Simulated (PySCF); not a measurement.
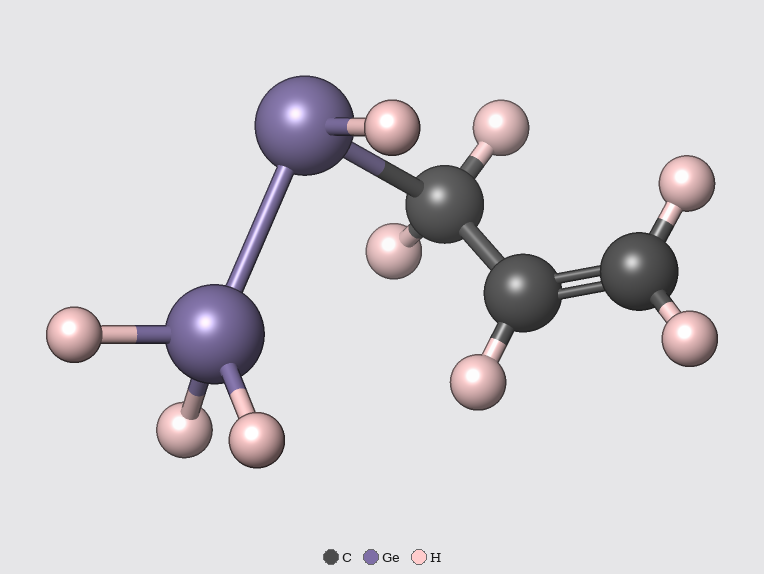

Charge −1, singlet. The geometry was computed by an optimisation with GFN2-xTB. No frequency run is at hand to confirm it as a minimum. Level of theory: B3LYP/def2-SVPD, gas phase (PySCF 2.14.0).

Predict the main results.

The species is C₃H₉Ge₂⁻ (`C=C[CH2][GeH-][GeH3]`).
- HOMO energy (Kohn–Sham orbital): −0.98 eV
- mean static polarisability: 142.6 bohr³

The geometry is semi-empirical. Around Ge such bond lengths and angles can be off by a tenth of an ångström or more and by several degrees, and values that hang on the shape move with them.

Cost: the TDDFT B3LYP/def2-SVPD run behind this (14 atoms in its input) needed 66 s of wall time on one thread of Arm Neoverse N1, with a peak memory of 0.85 GiB. The host was shared with other jobs.
